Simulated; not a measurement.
YTaP2: band-structure calculation

- system: YTaP2 (Pmma, 8 atoms in the cell)
- method: DFT PBE, scalar-relativistic, plane waves, PAW, no spin polarisation

The structure was made by a generator, so it may or may not be a known phase.

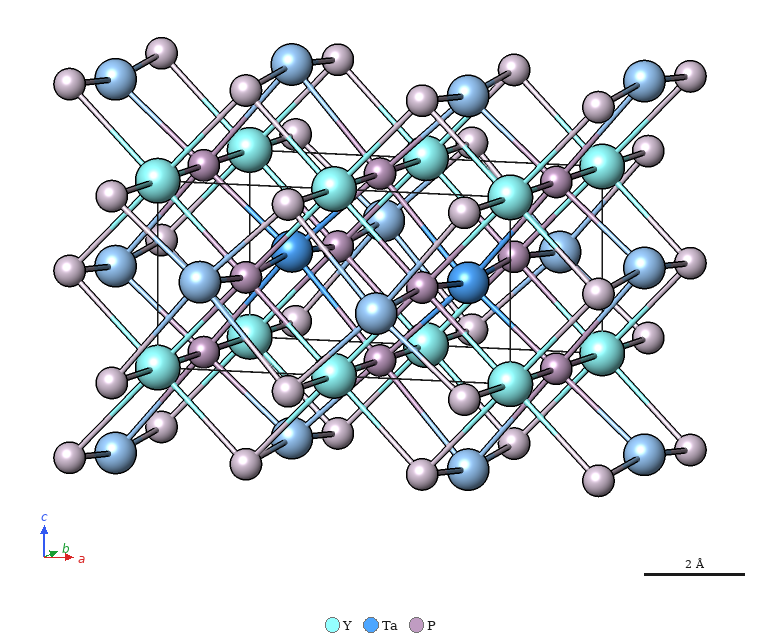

**Figure 1.** The structure as given in the input (ball-and-stick view of the cell of the calculation, seen slightly off an axis; neighbours outside the cell are drawn fainter). Near neighbours in the crystal (not all of them lie inside the picture): Y has 6 P at 2.64 to 2.70 Å; Ta has 6 P at 2.52 to 2.86 Å; P has 2 Ta at 2.65 Å and 4 Y at 2.67 to 2.70 Å; P has 4 Ta at 2.52 to 2.86 Å and 2 Y at 2.64 Å.

The input:
```yaml
crystal:
  lattice:
    - [7.5920913492, 0.0, 0.0]
    - [0.0, 5.2768796239, 0.0]
    - [0.0, 0.0, 3.7971984873]
  atoms:
    - { symbol: "Y", position: [0.0, 0.0, 0.0] }
    - { symbol: "Y", position: [0.5, 0.0, 0.0] }
    - { symbol: Ta, position: [0.75, 0.5, 0.4381219966] }
    - { symbol: Ta, position: [0.25, 0.5, 0.5618780034] }
    - { symbol: P, position: [0.75, 0.0, 0.4949863841] }
    - { symbol: P, position: [0.25, 0.0, 0.5050136159] }
    - { symbol: P, position: [0.0, 0.5, 0.0] }
    - { symbol: P, position: [0.5, 0.5, 0.0] }
basis:
  ecutwfc: 420
kpoints:
  mp_grid: { grid: [6, 8, 10] }
  band_path:
    path:
      - [[0.0, 0.0, 0.0], [0.5, 0.0, 0.0], [0.5, 0.5, 0.0], [0.0, 0.5, 0.0], [0.0, 0.0, 0.0], [0.0, 0.0, 0.5], [0.5, 0.0, 0.5], [0.5, 0.5, 0.5], [0.0, 0.5, 0.5], [0.0, 0.0, 0.5]]
      - [[0.5, 0.0, 0.0], [0.5, 0.0, 0.5]]
      - [[0.0, 0.5, 0.0], [0.0, 0.5, 0.5]]
      - [[0.5, 0.5, 0.0], [0.5, 0.5, 0.5]]
    npoints: 14
hamiltonian:
  xc: pbe
scf:
  occupations: { method: gaussian, width: 0.1 }
  n_extra_bands: 20
output:
  forces: true
  stress: true
  eigenvalues: true
  populations: true
  dos: { projected: true, de: 0.02, nscf_kmesh: { grid: [8, 10, 12] } }
  bader: true
```

Run on 1 thread of Arm Neoverse V2, 24 GiB of memory available, shared host.

Launched with:
```bash
dft run input.yaml --threads 1 --pin off --max-ram 2560MiB --backend cpu --events-out ev --progress --plain --runs-dir out
```

What the program printed:
```
scf.n_extra_bands = 20 over 34 filled bands (N_el = 68.0): the run solves 54 bands
Engine: dft, aarch64-unknown-linux-gnu
Pseudopotentials: kind: paw
Pseudopotential: Y, paw, valence charge 11, recommended cutoff 420 eV (normal), Y.paw
Pseudopotential: Ta, paw, valence charge 13, recommended cutoff 420 eV (normal), Ta.paw
Pseudopotential: P, paw, valence charge 5, recommended cutoff 420 eV (normal), P.paw
Functional definition: PBE
  parameter kappa = 0.804
  parameter beta = 0.06672455060314922
  exchange = pbe_x(kappa = kappa, mu = beta*pi^2/3)
  correlation = pbe_c(beta = beta)
Crystal: 8 atoms, lattice volume = 152.125 Å³
Basis set: ecut = 420 eV, 2965 PW (Γ), exchange–correlation on 108×72×54 points (8 copies of the dense FFT grid, shifted against one another)
Bands: 54, of which v1, the nominal top of the filled ones, is band 34 counted from 1 (33 counted from 0)
Symmetry: 8 space group operations
Space group: Pmma (ITA 51), of the structure as read, at distance tolerance 5.3e-5 Å
k-points: 120 of 480
Non-local potential: Y, projectors of the file, l = 0: 3, l = 1: 2, l = 2: 2, l = 3: 1
Non-local potential: Ta, projectors of the file, l = 0: 3, l = 1: 2, l = 2: 2, l = 3: 1
Non-local potential: P, projectors of the file, l = 0: 2, l = 1: 2, l = 2: 2
PAW form: soft (Blöchl's): semilocal exchange-correlation on the pseudo side does not see the compensation charge
PAW one-centre angular grid: Y, 590 points (default); XC on 64 Gauss nodes
PAW one-centre angular grid: Ta, 590 points (default); XC on 64 Gauss nodes
PAW one-centre angular grid: P, 110 points (default); XC on 64 Gauss nodes
Initial density: superposition of atomic densities (neutral atoms: chi_scale 0, normalization atom), corrected by the library's trained network
Initial wavefunctions: pseudopotential atomic-orbital guess
Functional: x = pbe(κ = 0.804, μ = 0.2195149727645171), c = pbe(β = 0.06672455060314922)
SCF iter   1: F=—  HF=-30591.932751 eV  |F-HF|=—  |Δ(HF+E_count)|=         —  Δρ=3.72e-3  dr2=1.65e-2  ethr=1.77e-3  ⟨swp⟩=7.2  Hψ=31559  notcnv=0  defer=216
preconditioner: auto → Kerker (q_TF=auto, 2.386 Å⁻¹)  [metal: Δε(μ)=0.017 eV  Ē_g=8.261 eV  σ=0.100 eV  W_gap=0.10  n_scr=38 (ndim 8)  ℏωp=18.1 eV  f_vac=0.000  D(μ)=3.38/eV (n_scr^D=16)]
SCF iter   2: F=—  HF=-30591.929839 eV  |F-HF|=—  |Δ(HF+E_count)|=   2.91e-3  Δρ=2.14e-3  dr2=5.63e-3  ethr=2.42e-5  ⟨swp⟩=1.9  Hψ=8298  notcnv=0  defer=280
SCF iter   3: F=—  HF=-30591.928915 eV  |F-HF|=—  |Δ(HF+E_count)|=   9.24e-4  Δρ=2.42e-4  dr2=7.53e-5  ethr=8.27e-6  ⟨swp⟩=2.3  Hψ=7939  notcnv=0  defer=280
SCF iter   4: F=—  HF=-30591.928926 eV  |F-HF|=—  |Δ(HF+E_count)|=   1.15e-5  Δρ=6.64e-5  dr2=8.13e-6  ethr=1.11e-7  ⟨swp⟩=2.6  Hψ=8415  notcnv=0  defer=280
SCF iter   5: F=—  HF=-30591.928927 eV  |F-HF|=—  |Δ(HF+E_count)|=   1.88e-7  Δρ=1.35e-5  dr2=4.41e-7  ethr=1.20e-8  ⟨swp⟩=2.7  Hψ=7473  notcnv=0  defer=280
SCF iter   6: F=-30591.928927 eV  HF=-30591.928927 eV  |F-HF|=4.64e-9  |Δ(HF+E_count)|=   1.83e-8  Δρ=3.23e-6  dr2=2.44e-8  ethr=1.47e-10  ⟨swp⟩=11.9  Hψ=32822  notcnv=0
SCF 1 converged in 6 iterations: F = -30591.928927 eV  dr2 = 2.44e-8
  greatest PAW one-centre occupation: 0.999 electrons in one spin orbital (limit 2), on the Ta atom at site 3 (counted from 0), in its partial waves of l = 0
```

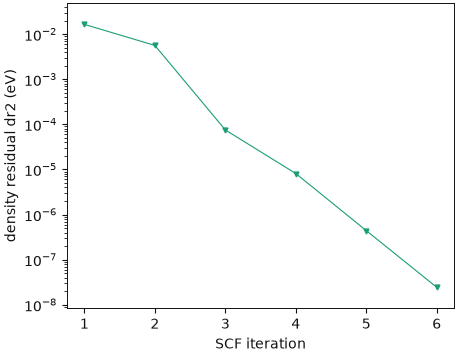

**Figure 2.** Convergence of the self-consistent field: density residual dr2 against the SCF iteration. The residual falls at every step.

```
NSCF: frozen V_eff on 172 k-points
NSCF: frozen V_eff on 210 k-points
SCF converged after 6 iterations
Free energy (F): -30591.928927 eV
Harris-Foulkes:  -30591.928927 eV  (|F-HF|=4.64e-9)
Internal energy: -30591.911275 eV  (E = F + TS)
E sigma→0 (E₀):  -30591.920101 eV
Entropy (-TS):   -0.017651 eV (-2.206 meV/atom)
Fermi energy:    12.972203 eV
--- Per-component energies (eV) ---
  E_band       = -437.657701
  E_kinetic    = 1632.955043
  E_local      = -2768.274312  (includes V_loc(G=0)·N_el)
  E_nonlocal   = 262.983487
  E_hartree    = 927.069827
  E_xc         = -1035.625309
  E_vxc        = -1057.528306  (∫ρ·V_xc dr)
  E_paw        = -24720.914711  (= ΣΔE_a)
  E_vpaw       = -361.934495  (= ΣTr[D̂ρ^β])
  E_aug_tail   = 0.000321  (compensation charges beyond the density's cutoff)
  E_ewald      = -4890.105620
  E_smearing   = -0.017651  (= −TS)
  E_closure    = -0.000000  (closes the sum)
  Σ components = -30591.928927   (vs F -30591.928927, Δ=0.00e0)
--- Forces (eV/Å), atoms counted from 1 ---
  atom   1  Y     -0.00000000     0.00000000     0.00000000
  atom   2  Y      0.00000000     0.00000000     0.00000000
  atom   3  Ta     0.00000000     0.00000000     0.00043764
  atom   4  Ta     0.00000000     0.00000000    -0.00043764
  atom   5  P      0.00000000     0.00000000    -0.00009051
  atom   6  P      0.00000000     0.00000000     0.00009051
  atom   7  P     -0.00000000    -0.00000000     0.00000000
  atom   8  P      0.00000000    -0.00000000     0.00000000
  max |Σ_I F_I| component: 7.89e-30 eV/Å
--- Stress (GPa, compression-positive) ---
        0.000394       0.000000       0.000000
        0.000000      -0.000213       0.000000
        0.000000       0.000000       0.003862
  P = ⅓ Tr σ = 0.0013 GPa (0.013 kbar)
--- Band table (eV; the first three rows and the last of 120) ---
  k-point 0: bands = ["-56.1500", "-56.1492", "-29.1217", "-29.1079", "-22.6482", "-22.6042", "-22.5926", "-22.5893", "-22.5879", "-22.5844", "-9.4760", "-9.3713", "-9.3487", "-9.1879", "-9.1869", "-9.1446", "0.4750", "2.0619", "2.0989", "2.5943", "7.0886", "8.3125", "8.7914", "9.0143", "9.3201", "9.4505", "9.8566", "10.3539", "10.6404", "11.0313", "12.0775", "12.0904", "12.2164", "12.2844", "12.3882", "12.5506", "12.9656", "13.1041", "13.6127", "14.4331", "14.6923", "14.8806", "14.9806", "15.3039", "15.4703", "15.8038", "16.6310", "16.8043", "17.0770", "17.1918", "18.1035", "18.6345", "18.6368", "18.6503"]
  k-point 1: bands = ["-56.1499", "-56.1492", "-29.1204", "-29.1066", "-22.6475", "-22.6038", "-22.5972", "-22.5935", "-22.5876", "-22.5840", "-9.4678", "-9.3691", "-9.3464", "-9.2160", "-9.1927", "-9.1601", "0.5777", "2.0500", "2.1675", "2.5474", "7.1934", "8.3463", "8.8010", "9.1422", "9.3690", "9.5009", "9.6570", "9.9539", "10.6504", "11.0998", "11.5619", "11.5797", "11.7134", "12.1253", "12.4187", "13.1655", "13.4849", "13.5434", "13.6376", "14.2784", "14.4359", "14.5129", "15.6175", "15.8268", "15.8918", "15.9053", "16.4141", "16.7483", "17.1457", "17.1708", "18.2063", "18.2214", "18.6549", "18.9898"]
  k-point 2: bands = ["-56.1497", "-56.1490", "-29.1169", "-29.1034", "-22.6454", "-22.6091", "-22.6045", "-22.6029", "-22.5866", "-22.5831", "-9.4465", "-9.3634", "-9.3403", "-9.2910", "-9.2408", "-9.1648", "0.8696", "2.0174", "2.3413", "2.4277", "7.4978", "8.4197", "8.7110", "8.8382", "9.4416", "9.5097", "9.6499", "10.1139", "10.1258", "10.4763", "10.9582", "11.0110", "11.7741", "12.1595", "12.1715", "13.4946", "13.5360", "13.9029", "14.0530", "14.4869", "14.5695", "14.7740", "15.8457", "16.0579", "16.0811", "16.4952", "16.6746", "17.0638", "17.0997", "17.3576", "17.4056", "18.1241", "18.6000", "19.1183"]
  k-point 119: bands = ["-56.1488", "-56.1488", "-29.1011", "-29.1011", "-22.6376", "-22.6376", "-22.6195", "-22.6195", "-22.5842", "-22.5842", "-9.4359", "-9.4359", "-9.3698", "-9.3698", "-9.2671", "-9.2671", "2.5242", "2.5242", "2.8131", "2.8131", "6.7589", "6.7589", "7.8614", "7.8614", "8.6371", "8.6371", "9.0278", "9.0278", "9.4508", "9.4508", "9.9043", "9.9043", "13.6787", "13.6787", "14.1999", "14.1999", "14.2238", "14.2238", "14.6800", "14.6800", "15.2024", "15.2024", "16.7981", "16.7981", "17.2487", "17.2487", "17.5160", "17.5160", "18.1949", "18.1949", "18.9112", "18.9112", "19.1256", "19.1256"]
--- Löwdin populations: 8 sites ---
  site symbol       q [e]
     0      Y     10.8314
     1      Y     10.8314
     2     Ta     12.4848
     3     Ta     12.4848
     4      P      5.2815
     5      P      5.2815
     6      P      5.2285
     7      P      5.2285
  spilling = 0.005113 (of n_electrons = 68.000000)
--- Bader charges: 8 sites ---
  site symbol  charge [e]  shift [e]
     0      Y      1.6316     0.0001
     1      Y      1.6316     0.0001
     2     Ta      1.4079     0.0040
     3     Ta      1.4079     0.0040
     4      P     -1.5760     0.0013
     5      P     -1.5760     0.0013
     6      P     -1.4635     0.0028
     7      P     -1.4634     0.0028
  estimated error of the sums over rays = 6.4e-4 e
```

File populations.tsv:
```
# site	symbol	l	j	q
# orbitals = lowdin
# n_electrons = 68.000000
# spilling = 0.005113
0	Y	0_4S	-	1.963046
0	Y	0_5S	-	0.452742
0	Y	1_4P	-	5.975286
0	Y	2_4D	-	2.440298
1	Y	0_4S	-	1.963046
1	Y	0_5S	-	0.452742
1	Y	1_4P	-	5.975286
1	Y	2_4D	-	2.440298
2	Ta	0_5S	-	1.966082
2	Ta	0_6S	-	0.556544
2	Ta	1_5P	-	5.988644
2	Ta	2_5D	-	3.973526
3	Ta	0_5S	-	1.966082
3	Ta	0_6S	-	0.556544
3	Ta	1_5P	-	5.988644
3	Ta	2_5D	-	3.973526
4	P	0_3S	-	1.407019
4	P	1_3P	-	3.874444
5	P	0_3S	-	1.407019
5	P	1_3P	-	3.874444
6	P	0_3S	-	1.436537
6	P	1_3P	-	3.791978
7	P	0_3S	-	1.436537
7	P	1_3P	-	3.791978
```

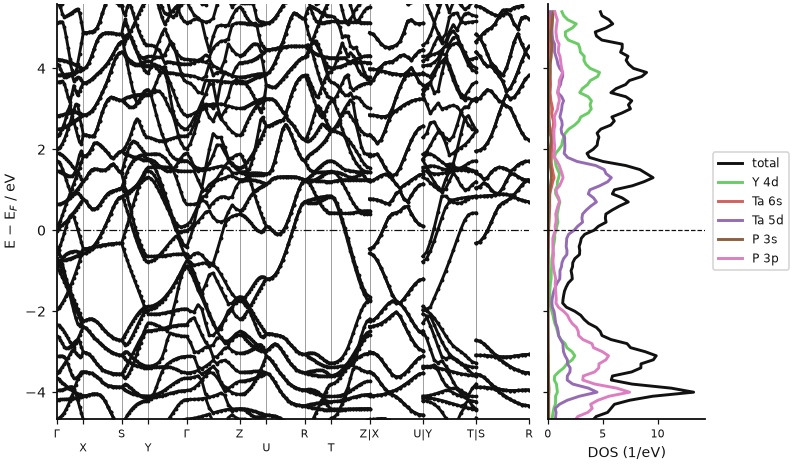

**Figure 3.** Band structure along Γ–X–S–Y–Γ–Z–U–R–T–Z|X–U|Y–T|S–R and density of states (projected on Löwdin-orthogonalised atomic shells), with energies from the Fermi level. Bands cross the Fermi level: a metal at this level of theory.

Results in brief:

```csv
quantity,value
outcome,converged
space group (tolerance 0.01 Å),Pmma (51)
electrons treated,68
free energy,−30591.9289 eV
Fermi energy,12.972 eV
gap on the k-point mesh,none (metallic)
pressure,0.00 GPa
largest force (length of the vector),under 0.001 eV/Å
wall time,4.5 min
peak memory,1.2 GiB
```

Spin–orbit coupling is left out, which matters for Ta.
